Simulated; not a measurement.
**W-Ag-W stack of (111) layers: lattice stability ahead of a resistivity run**

The plan: relax W-Ag-W stack of (111) layers, check its phonons, and, if the lattice is stable, compute its Eliashberg function and ρ(T).

Calculated with an electronic-structure code; DFT PBE, scalar-relativistic, plane waves, PAW; PAW set soft_1.

### Step 1. Starting point

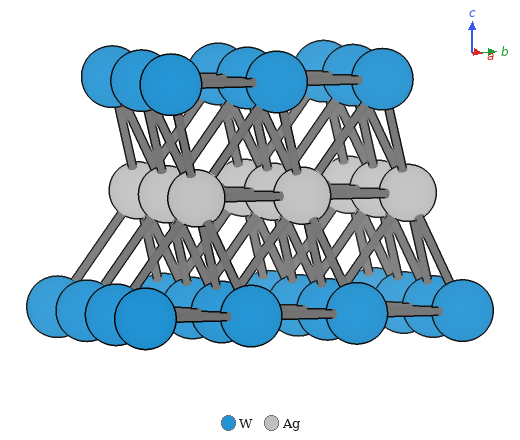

The starting structure, seen from the side, with the c axis up (tungsten blue, silver light grey). 3×3×1 cells are drawn. Some periodic images of atoms are drawn too.

The cell holds 3 atoms: 2 W and 1 Ag. Its edges and angles: a = 2.892 Å, b = 2.892 Å, c = 15.723 Å, α = 90.0°, β = 90.0°, γ = 120.0°. Vacuum lies along c.

### Step 2. Relaxation

The structure is brought to rest under this functional.

The input, input.yaml:

```yaml
crystal:
  lattice:
    - [2.89207, 0.0, 0.0]
    - [-1.44603, 2.5046, 0.0]
    - [0.0, 0.0, 15.72273]
  atoms:
    - { symbol: W, position: [0.0, 0.0, 0.34981213] }
    - { symbol: Ag, position: [0.33333333, 0.66666667, 0.5] }
    - { symbol: W, position: [0.66666667, 0.33333333, 0.65018787] }
  periodic: [true, true, false]
kpoints:
  mp_grid: { grid: [12, 12, 1] }
hamiltonian:
  xc: pbe
  pseudopotentials: { kind: paw, paw: { folder: soft_1 } }
scf:
  occupations: { method: gaussian, width: 0.1 }
output:
  forces: true
  stress: true
  eigenvalues: true
relax:
  adjacent_minimum: "off"
  f_tol: 0.005
  max_steps: 80
  cell: { stress_2d_tol: 0.02 }
```

The run is started by

```bash
> dft run input.yaml --threads 4 --pin off --max-ram 12288MiB --backend cpu --events-out ev --progress --plain --runs-dir out
```

Numbers of over 12 decimals in the logs are rounded to 6 here.

Log:

```text
Warning: crystal.periodic: the lattice vector that does not repeat stood 0.000° off the slab's normal, 15.723 Å along it as the deck builds it. The run solves the slab on a vector along the normal, 33.245 Å long, with every atom where it was (on the deck's vector they left 11.00 Å outside them, and the widest stretch free of ions among them is 2.36 Å). A fractional position that the run reports is one of the run's ce [...]
crystal.periodic: the lattice vector that does not repeat stood 0.000° off the slab's normal, 15.723 Å along it as the deck builds it. The run solves the slab on a vector along the normal, 33.245 Å long, with every atom where it was (on the deck's vector they left 11.00 Å outside them, and the widest stretch free of ions among them is 2.36 Å). A fractional position that the run reports is one of the run's cell, which [...]
Engine: dft, aarch64-unknown-linux-gnu
Pseudopotentials: kind: paw
Pseudopotential: W, paw, valence charge 14, recommended cutoff 420 eV (normal), soft_1/W.paw
Pseudopotential: Ag, paw, valence charge 19, recommended cutoff 420 eV (normal), soft_1/Ag.paw
Functional definition: PBE
  parameter kappa = 0.804
  parameter beta = 0.066725
  exchange = pbe_x(kappa = kappa, mu = beta*pi^2/3)
  correlation = pbe_c(beta = beta)
Crystal: 3 atoms, lattice volume = 240.813 Å³
Basis set: ecut = 420 eV, 4707 PW (Γ), exchange–correlation on 40×40×450 points (8 copies of the dense FFT grid, shifted against one another)
Bands: 29, of which v1, the nominal top of the filled ones, is band 24 counted from 1 (23 counted from 0)
Symmetry: 12 space group operations
Space group: P-3m1 (ITA 164), of the structure as read, at distance tolerance 6.2e-5 Å
k-points: 19 of 144
Non-local potential: W, projectors of the file, l = 0: 3, l = 1: 2, l = 2: 2, l = 3: 1
Non-local potential: Ag, projectors of the file, l = 0: 3, l = 1: 2, l = 2: 2, l = 3: 1
PAW form: soft (Blöchl's): semilocal exchange-correlation on the pseudo side does not see the compensation charge
PAW one-centre angular grid: W, 590 points (default); XC on 64 Gauss nodes
PAW one-centre angular grid: Ag, 590 points (default); XC on 64 Gauss nodes
Initial density: superposition of atomic densities (neutral atoms: chi_scale 0, normalization atom)
Initial wavefunctions: pseudopotential atomic-orbital guess
Functional: x = pbe(κ = 0.804, μ = 0.219515), c = pbe(β = 0.066725)
SCF iter   1: F=—  HF=-28359.662064 eV  |F-HF|=—  |Δ(HF+E_count)|=         —  Δρ=5.27e-2  dr2=1.18e1  ethr=3.10e-3  ⟨swp⟩=13.1  Hψ=3992  notcnv=0
preconditioner: auto → LDOS  [metal: Δε(μ)=0.034 eV  Ē_g=4.800 eV  σ=0.100 eV  W_gap=0.19  n_scr=20 (ndim 8)  ℏωp=11.5 eV  f_vac=0.717  D(μ)=3.60/eV (n_scr^D=16)  β→1.0]
SCF iter   2: F=—  HF=-28358.158918 eV  |F-HF|=—  |Δ(HF+E_count)|=    1.50e0  Δρ=2.35e-2  dr2=2.54e0  ethr=3.10e-3  ⟨swp⟩=4.1  Hψ=1587  notcnv=0  defer=12
SCF iter   3: F=—  HF=-28357.832720 eV  |F-HF|=—  |Δ(HF+E_count)|=   3.26e-1  Δρ=1.28e-2  dr2=4.53e-1  ethr=3.10e-3  ⟨swp⟩=3.4  Hψ=1534  notcnv=0  defer=12
SCF iter   4: F=—  HF=-28357.752609 eV  |F-HF|=—  |Δ(HF+E_count)|=   8.01e-2  Δρ=3.52e-3  dr2=7.72e-2  ethr=9.63e-4  ⟨swp⟩=3.0  Hψ=1129  notcnv=0  defer=12
SCF iter   5: F=—  HF=-28357.741339 eV  |F-HF|=—  |Δ(HF+E_count)|=   1.13e-2  Δρ=1.53e-3  dr2=1.22e-2  ethr=1.64e-4  ⟨swp⟩=2.7  Hψ=1096  notcnv=0  defer=12
SCF iter   6: F=—  HF=-28357.739658 eV  |F-HF|=—  |Δ(HF+E_count)|=   1.68e-3  Δρ=4.76e-4  dr2=1.08e-3  ethr=2.59e-5  ⟨swp⟩=3.1  Hψ=984  notcnv=0  defer=12
SCF iter   7: F=—  HF=-28357.739569 eV  |F-HF|=—  |Δ(HF+E_count)|=   8.93e-5  Δρ=1.04e-4  dr2=1.77e-5  ethr=2.31e-6  ⟨swp⟩=3.4  Hψ=1039  notcnv=0  defer=12
SCF iter   8: F=—  HF=-28357.739558 eV  |F-HF|=—  |Δ(HF+E_count)|=   1.16e-5  Δρ=5.91e-5  dr2=9.88e-6  ethr=3.77e-8  ⟨swp⟩=3.7  Hψ=1322  notcnv=0  defer=12
iter 9 did not close the SCF: its close was put off until two iterations running show no level that it waits for move by more than its bar (scf_convergence_deferred on its scf_iter line)
SCF iter   9: F=-28357.739558 eV  HF=-28357.739557 eV  |F-HF|=2.27e-7  |Δ(HF+E_count)|=   1.53e-7  Δρ=6.79e-6  dr2=7.62e-8  ethr=2.13e-10  ⟨swp⟩=15.7  Hψ=4428  notcnv=0
SCF iter  10: F=-28357.739558 eV  HF=-28357.739558 eV  |F-HF|=2.45e-8  |Δ(HF+E_count)|=   2.27e-7  Δρ=1.62e-6  dr2=4.75e-9  ethr=1.62e-10  ⟨swp⟩=4.3  Hψ=2324  notcnv=0
SCF 1 converged in 10 iterations: F = -28357.739558 eV  dr2 = 4.75e-9
  greatest PAW one-centre occupation: 1.002 electrons in one spin orbital (limit 2), on the Ag atom at site 1 (counted from 0), in its partial waves of l = 0
relax step   1: F+E_penalty+E_count = -28357.73955768 eV  Δ(F+E_penalty+E_count) = +0.000e0 eV  max|allowed force component| = 1.422e-1 eV/Å  Δτ_max = 0.0000 Å  P = -20.416 N/m  Ω = 240.813 Å³  fix = [c, alpha, beta]  reactions: c -0.000 N/m  (10 SCF iters, dr2 threshold 1.00e-7 eV, accepted)
Crystal: 3 atoms, lattice volume = 217.774 Å³
Basis set: ecut = 420 eV, 4269 PW (Γ), exchange–correlation on 40×40×450 points (8 copies of the dense FFT grid, shifted against one another)
Initial density: handed on by an earlier stage of this run
Initial wavefunctions: those handed on with the density
iter 1 solved again at ethr=6.59e-4 eV; its pass at ethr=3.10e-3 eV (dr2=3.10e-1 eV) is discarded
SCF iter   1: F=—  HF=-28358.379897 eV  |F-HF|=—  |Δ(HF+E_count)|=         —  Δρ=6.09e-3  dr2=3.13e-1  ethr=6.59e-4  ⟨swp⟩=2.2  Hψ=4600  notcnv=0
preconditioner: auto → LDOS  [metal: Δε(μ)=0.020 eV  Ē_g=5.768 eV  σ=0.100 eV  W_gap=0.11  n_scr=22 (ndim 8)  ℏωp=12.1 eV  f_vac=0.716  D(μ)=4.53/eV (n_scr^D=20)  β→1.0]
SCF iter   2: F=—  HF=-28358.338161 eV  |F-HF|=—  |Δ(HF+E_count)|=   4.17e-2  Δρ=2.47e-3  dr2=4.53e-2  ethr=6.59e-4  ⟨swp⟩=2.5  Hψ=755  notcnv=0
SCF iter   3: F=—  HF=-28358.336469 eV  |F-HF|=—  |Δ(HF+E_count)|=   1.69e-3  Δρ=9.03e-4  dr2=2.10e-3  ethr=9.64e-5  ⟨swp⟩=2.6  Hψ=963  notcnv=0  defer=2
SCF iter   4: F=—  HF=-28358.336349 eV  |F-HF|=—  |Δ(HF+E_count)|=   1.20e-4  Δρ=1.55e-4  dr2=8.29e-5  ethr=4.46e-6  ⟨swp⟩=3.6  Hψ=1293  notcnv=0  defer=2
SCF iter   5: F=—  HF=-28358.336304 eV  |F-HF|=—  |Δ(HF+E_count)|=   4.49e-5  Δρ=5.19e-5  dr2=9.39e-6  ethr=1.76e-7  ⟨swp⟩=3.5  Hψ=1241  notcnv=0  defer=2
SCF iter   6: F=—  HF=-28358.336306 eV  |F-HF|=—  |Δ(HF+E_count)|=   1.35e-6  Δρ=1.41e-5  dr2=8.10e-7  ethr=2.00e-8  ⟨swp⟩=3.5  Hψ=1170  notcnv=0  defer=2
iter 7 did not close the SCF: its close was put off until two iterations running show no level that it waits for move by more than its bar (scf_convergence_deferred on its scf_iter line)
[...]
preconditioner: auto → LDOS  [metal: Δε(μ)=0.071 eV  Ē_g=5.842 eV  σ=0.100 eV  W_gap=0.37  n_scr=22 (ndim 8)  ℏωp=12.3 eV  f_vac=0.705  D(μ)=2.18/eV (n_scr^D=14)  β→1.0]
SCF iter   2: F=—  HF=-28358.390011 eV  |F-HF|=—  |Δ(HF+E_count)|=   1.77e-2  Δρ=6.76e-3  dr2=2.48e-1  ethr=7.92e-4  ⟨swp⟩=3.8  Hψ=1309  notcnv=0
SCF iter   3: F=—  HF=-28358.345755 eV  |F-HF|=—  |Δ(HF+E_count)|=   4.43e-2  Δρ=1.28e-3  dr2=6.37e-3  ethr=5.28e-4  ⟨swp⟩=3.3  Hψ=1331  notcnv=0  defer=9
SCF iter   4: F=—  HF=-28358.346276 eV  |F-HF|=—  |Δ(HF+E_count)|=   5.21e-4  Δρ=5.06e-4  dr2=6.12e-4  ethr=1.36e-5  ⟨swp⟩=3.4  Hψ=1182  notcnv=0  defer=9
SCF iter   5: F=—  HF=-28358.346190 eV  |F-HF|=—  |Δ(HF+E_count)|=   8.64e-5  Δρ=1.48e-4  dr2=2.04e-5  ethr=1.30e-6  ⟨swp⟩=3.5  Hψ=1255  notcnv=0  defer=9
SCF iter   6: F=—  HF=-28358.346168 eV  |F-HF|=—  |Δ(HF+E_count)|=   2.15e-5  Δρ=7.83e-5  dr2=8.49e-6  ethr=4.35e-8  ⟨swp⟩=3.8  Hψ=1407  notcnv=0  defer=9
SCF iter   7: F=—  HF=-28358.346165 eV  |F-HF|=—  |Δ(HF+E_count)|=   2.75e-6  Δρ=1.79e-5  dr2=3.50e-7  ethr=1.81e-8  ⟨swp⟩=4.3  Hψ=1358  notcnv=0  defer=9
SCF iter   8: F=-28358.346166 eV  HF=-28358.346166 eV  |F-HF|=6.82e-9  |Δ(HF+E_count)|=   3.20e-7  Δρ=4.96e-6  dr2=2.85e-8  ethr=6.38e-10  ⟨swp⟩=35.0  Hψ=4115  notcnv=0
SCF 3 converged in 8 iterations: F = -28358.346166 eV  dr2 = 2.85e-8
  greatest PAW one-centre occupation: 1.001 electrons in one spin orbital (limit 2), on the Ag atom at site 1 (counted from 0), in its partial waves of l = 0
relax step   3: F+E_penalty+E_count = -28358.34616578 eV  Δ(F+E_penalty+E_count) = -9.860e-3 eV  max|allowed force component| = 3.522e-1 eV/Å  Δτ_max = 0.1951 Å  P = +2.171 N/m  Ω = 209.107 Å³  energy of the carried Pulay correction = +3.156e-3 eV  fix = [c, alpha, beta]  reactions: c +0.000 N/m  (8 SCF iters, dr2 threshold 3.00e-7 eV, accepted)
[...]
relax step   4: F+E_penalty+E_count = -28358.38959318 eV  Δ(F+E_penalty+E_count) = -4.343e-2 eV  max|allowed force component| = 4.570e-2 eV/Å  Δτ_max = 0.0944 Å  P = -0.265 N/m  Ω = 212.281 Å³  energy of the carried Pulay correction = +2.820e-3 eV  fix = [c, alpha, beta]  reactions: c -0.000 N/m  (7 SCF iters, dr2 threshold 3.00e-7 eV, accepted)
[...]
relax step   5: F+E_penalty+E_count = -28358.39005156 eV  Δ(F+E_penalty+E_count) = -4.584e-4 eV  max|allowed force component| = 7.562e-3 eV/Å  Δτ_max = 0.0112 Å  P = +0.245 N/m  Ω = 212.053 Å³  energy of the carried Pulay correction = +2.844e-3 eV  fix = [c, alpha, beta]  reactions: c +0.000 N/m  (5 SCF iters, dr2 threshold 1.31e-7 eV, accepted)
[...]
relax step   6: F+E_penalty+E_count = -28358.39008203 eV  Δ(F+E_penalty+E_count) = -3.047e-5 eV  max|allowed force component| = 2.918e-5 eV/Å  Δτ_max = 0.0009 Å  P = +0.007 N/m  Ω = 212.232 Å³  energy of the carried Pulay correction = +2.825e-3 eV  fix = [c, alpha, beta]  reactions: c +0.000 N/m  (5 SCF iters, dr2 threshold 6.94e-8 eV, accepted)
Initial wavefunctions: pseudopotential atomic-orbital guess (no wavefunctions were taken with the density)
iter 1 solved again at ethr=4.82e-7 eV; its pass at ethr=3.10e-3 eV (dr2=2.26e-4 eV) is discarded
SCF iter   1: F=—  HF=-28358.387267 eV  |F-HF|=—  |Δ(HF+E_count)|=         —  Δρ=1.32e-4  dr2=5.66e-6  ethr=4.82e-7  ⟨swp⟩=6.3  Hψ=6683  notcnv=0
preconditioner: auto → LDOS  [metal: Δε(μ)=0.023 eV  Ē_g=5.974 eV  σ=0.100 eV  W_gap=0.13  n_scr=22 (ndim 8)  ℏωp=12.2 eV  f_vac=0.711  D(μ)=3.27/eV (n_scr^D=16)  β→1.0]
SCF iter   2: F=—  HF=-28358.387269 eV  |F-HF|=—  |Δ(HF+E_count)|=   1.34e-6  Δρ=6.19e-5  dr2=5.96e-6  ethr=1.20e-8  ⟨swp⟩=4.1  Hψ=1409  notcnv=0
SCF iter   3: F=—  HF=-28358.387279 eV  |F-HF|=—  |Δ(HF+E_count)|=   1.01e-5  Δρ=1.54e-5  dr2=7.34e-7  ethr=1.20e-8  ⟨swp⟩=3.1  Hψ=1192  notcnv=0
SCF iter   4: F=—  HF=-28358.387247 eV  |F-HF|=—  |Δ(HF+E_count)|=   3.13e-5  Δρ=2.96e-6  dr2=4.44e-8  ethr=1.56e-9  ⟨swp⟩=4.2  Hψ=1348  notcnv=0
SCF iter   5: F=—  HF=-28358.387247 eV  |F-HF|=—  |Δ(HF+E_count)|=   1.89e-8  Δρ=1.77e-6  dr2=1.89e-8  ethr=9.45e-11  ⟨swp⟩=3.5  Hψ=1204  notcnv=0
SCF iter   6: F=—  HF=-28358.387247 eV  |F-HF|=—  |Δ(HF+E_count)|=   9.97e-9  Δρ=3.51e-7  dr2=3.41e-10  ethr=4.01e-11  ⟨swp⟩=3.7  Hψ=1042  notcnv=0
SCF iter   7: F=—  HF=-28358.387247 eV  |F-HF|=—  |Δ(HF+E_count)|=   1.82e-9  Δρ=9.61e-8  dr2=1.20e-11  ethr=1.00e-12  ⟨swp⟩=3.5  Hψ=1216  notcnv=0
SCF iter   8: F=-28358.387247 eV  HF=-28358.387247 eV  |F-HF|=1.38e-10  |Δ(HF+E_count)|=  4.37e-10  Δρ=1.77e-8  dr2=5.91e-13  ethr=1.00e-12  ⟨swp⟩=15.6  Hψ=4285  notcnv=0
SCF 7 converged in 8 iterations: F = -28358.387247 eV  dr2 = 5.91e-13
relax step   7: F+E_penalty+E_count = -28358.38724746 eV  Δ(F+E_penalty+E_count) = +2.835e-3 eV  max|allowed force component| = 4.548e-4 eV/Å  Δτ_max = 0.0000 Å  P = +0.009 N/m  Ω = 212.232 Å³  fix = [c, alpha, beta]  reactions: c +0.000 N/m  stress off target by 9.23e-3 N/m on what of the cell is left free  SCF on the basis re-selected at this cell (its energy is not comparable with the rows above)  (8 SCF iters)
basis re-selected at this cell: Δ(F+E_penalty+E_count) = +2.835e-3 eV, ΔP = +0.002 N/m vs the last step (what re-selecting the basis moved, of the pressure what is left beyond the Pulay correction that the steps carried, after the strain that the cell walked since its last selection, with what the two solves' SCF thresholds leave and, on support functions, any second-order correction that the steps lacked; it is no m [...]
SCF converged after 8 iterations
Free energy (F): -28358.387247 eV
Harris-Foulkes:  -28358.387247 eV  (|F-HF|=1.38e-10)
Internal energy: -28358.370891 eV  (E = F + TS)
E sigma→0 (E₀):  -28358.379069 eV
Entropy (-TS):   -0.016357 eV (-5.452 meV/atom)
Fermi energy:    -5.785439 eV
--- Per-component energies (eV) ---
  E_band       = -1624.189066
  E_kinetic    = 1306.501660
  E_local      = -192182.665613  (includes V_loc(G=0)·N_el)
  E_nonlocal   = -18.242623
  E_hartree    = 95376.158939
  E_xc         = -691.429738
  E_vxc        = -660.060831  (∫ρ·V_xc dr)
  E_paw        = -21109.277256  (= ΣΔE_a)
  E_vpaw       = -822.040278  (= ΣTr[D̂ρ^β])
  E_aug_tail   = 0.000681  (compensation charges beyond the density's cutoff)
  E_ewald      = 88960.583059
  E_smearing   = -0.016357  (= −TS)
  E_closure    = 0.000000  (closes the sum)
  Σ components = -28358.387247   (vs F -28358.387247, Δ=0.00e0)
--- Forces (eV/Å), atoms counted from 1 ---
  atom   1  W      0.00000000    -0.00000000    -0.00045483
  atom   2  Ag     0.00000000    -0.00000000     0.00000000
  atom   3  W     -0.00000000     0.00000000     0.00045483
  max |Σ_I F_I| component: 4.63e-18 eV/Å
--- 2D stress c σ (N/m, compression-positive) ---
        0.009228      -0.000000       0.000000
        0.000000       0.009228       0.000000
        0.000000       0.000000       0.000000
  P = ½ c Tr σ = 0.0092 N/m
--- Band table (eV; the first three rows and the last of 19) ---
  k-point 0: bands = [... 20 lower, -8.1334, -6.3579, -5.8818, -5.8818, -5.8209, -5.8209, -5.7236, -2.2670, ... 1 higher]
  k-point 1: bands = [... 20 lower, -7.7954, -6.3761, -6.1617, -6.1091, -5.8983, -5.5898, -5.5322, -2.5206, ... 1 higher]
  k-point 2: bands = [... 20 lower, -7.3060, -6.7135, -6.6381, -6.3756, -6.3552, -4.7384, -4.6876, -2.9138, ... 1 higher]
  k-point 18: bands = [... 20 lower, -6.7136, -6.6965, -6.6965, -6.6949, -6.4223, -4.3599, -4.3599, 0.5252, ... 1 higher]
--- Relaxed structure (6 steps of the walk, 6 accepted, 1 SCFs on fresh bases) ---
  F+E_penalty+E_count = -28358.38724746 eV   max|allowed force component| = 4.548e-4 eV/Å   (the final SCF, on the basis selected at the relaxed cell)
  cell:  # Å, volume = 212.2321 Å³
    - [2.715027, -2.710036795524015e-6, 0]
    - [-1.357511, 2.351283, 0]
    - [0, 0, 33.245453]
  atoms:
    - { symbol: W, position: [1.01318572033827e-18, -1.0131822170164378e-18, 0.161311] }
    - { symbol: Ag, position: [0.333333, 0.666667, 0.236464] }
    - { symbol: W, position: [0.666667, 0.333333, 0.311618] }
```

Run time: 20 s. Hardware: 4 threads of Arm Neoverse V1, shared host; peak memory 0.6 GiB; 76 s of CPU time.

Relaxation path:

```
step  energy less that of the first step (eV)  largest force component (eV/Å)  volume (Å³)
   1                                   0.0000                          0.1422       240.81
   2                                  -0.5967                          0.3580       217.77
   3                                  -0.6066                          0.3522       209.11
   4                                  -0.6500                          0.0457       212.28
   5                                  -0.6505                          0.0076       212.05
   6                                  -0.6505                          0.0000       212.23
  7*                                  -0.6477                          0.0005       212.23
```

Relaxation steps marked * repeat the geometry before them on a plane-wave basis chosen anew for their cell, so energy and pressure can jump there.

Forces are held to the 12 operations that the run works with; a distortion that breaks them can't arise in this run.

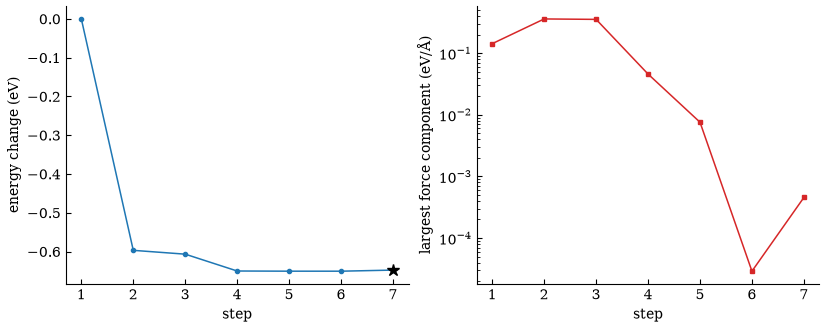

Energy and largest force along the relaxation. Stars mark steps on a basis chosen anew.

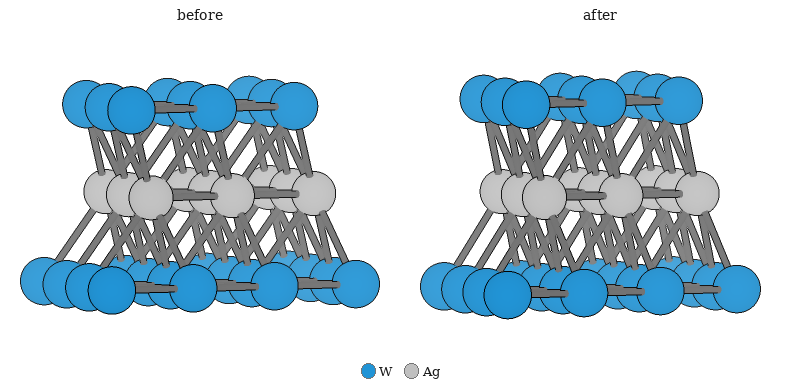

Before and after, at one scale.

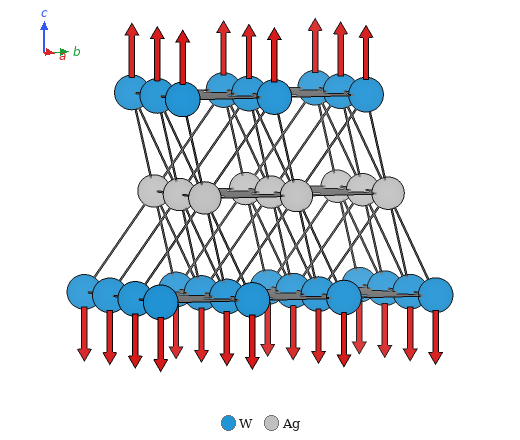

Displacements in the relaxation, exaggerated, measured against the changing cell; the longest in the cell stands for 0.14 Å. 3×3×1 cells are drawn. Some periodic images of atoms are drawn too.

```
cell as run  before  after  change
      a (Å)   2.892  2.715  -6.1 %
      b (Å)   2.892  2.715  -6.1 %
```

The atoms that moved most (Å, along periodic axes as changes of fractional coordinates times the final cell, across vacuum about the mean position):

```
atom     dx     dy      dz  length
  W3  0.000  0.000   0.137   0.137
  W1  0.000  0.000  -0.137   0.137
```

Final coordinates:

```cif
data_structure
_symmetry_space_group_name_H-M 'P 1'
_symmetry_Int_Tables_number 1
_cell_length_a 2.7150
_cell_length_b 2.7150
_cell_length_c 33.2455
_cell_angle_alpha 90.000
_cell_angle_beta 90.000
_cell_angle_gamma 120.000
_cell_volume 212.23
loop_
_atom_site_label
_atom_site_type_symbol
_atom_site_fract_x
_atom_site_fract_y
_atom_site_fract_z
_atom_site_occupancy
W1 W 0.00000 0.00000 0.16131 1
Ag2 Ag 0.33333 0.66667 0.23646 1
W3 W 0.66667 0.33333 0.31162 1
```

Numbers from this step:

| Property | Result |
| --- | --- |
| metallic on mesh | yes |
| gap on the k-mesh | 0 eV |

The relaxation ends with a largest force component of 4.6e-4 eV/Å.

### Step 3. Tight relaxation

Residual forces and stress shift phonon frequencies, so the cell is relaxed again, with tight thresholds and the mesh and smearing of this input.

input.yaml, the sections that differ from step 2:

```yaml
crystal:
  lattice:
    - [2.7150265638, -2.71e-06, 0.0]
    - [-1.3575109349, 2.3512833312, 0.0]
    - [0.0, 0.0, 33.2454533171]
  atoms:
    - { symbol: W, position: [0.0, 0.0, 0.161311092] }
    - { symbol: Ag, position: [0.3333333333, 0.6666666667, 0.2364643648] }
    - { symbol: W, position: [0.6666666667, 0.3333333333, 0.3116176375] }
  periodic: [true, true, false]
scf:
  occupations: { method: methfessel_paxton, width: 0.2 }
relax:
  adjacent_minimum: "off"
  f_tol: 0.001
  max_steps: 60
  cell: { stress_2d_tol: 0.002 }
# kpoints, hamiltonian, output: as in step 2
```

Log:

```text
[the first part of the log is left out]
  E_vxc        = -660.059035  (∫ρ·V_xc dr)
  E_paw        = -21109.271531  (= ΣΔE_a)
  E_vpaw       = -822.033344  (= ΣTr[D̂ρ^β])
  E_aug_tail   = 0.000682  (compensation charges beyond the density's cutoff)
  E_ewald      = 88954.421095
  E_smearing   = -0.000660  (= −TS)
  E_closure    = 0.000000  (closes the sum)
  Σ components = -28358.380702   (vs F -28358.380702, Δ=0.00e0)
[...]
--- 2D stress c σ (N/m, compression-positive) ---
       -0.000023       0.000000       0.000000
        0.000000      -0.000023       0.000000
        0.000000       0.000000      -0.000000
  P = ½ c Tr σ = -0.0000 N/m
--- Band table (eV; the first three rows and the last of 19) ---
[...]
--- Relaxed structure (5 steps of the walk, 4 accepted, 1 SCFs on fresh bases) ---
[...]
cell:  # Å, volume = 212.2750 Å³
    - [2.715301, -2.71031483196026e-6, 0]
    - [-1.357648, 2.351521, 0]
    - [0, 0, 33.2454533171]
  atoms:
    - { symbol: W, position: [0, 0, 0.161340] }
    - { symbol: Ag, position: [0.333333, 0.666667, 0.236464] }
    - { symbol: W, position: [0.666667, 0.333333, 0.311588] }
```

Wall time 15 s (4 threads); peak memory 0.58 GiB; 57 s of CPU time.

Little changed from the start: no atom moved by 0.005 Å and no cell edge by 0.1 %.

(Continued in part 2 of 2.)

[Logs are printed without paths, hosts, clocks, repeated set-up lines and the standing remarks that a program may print on its own settings, such as how far it seeks lower states.]

[Hosts, paths, dates, database ids (printed as entryN), source tags and the programs' standing remarks are cut or masked in the printed files.]
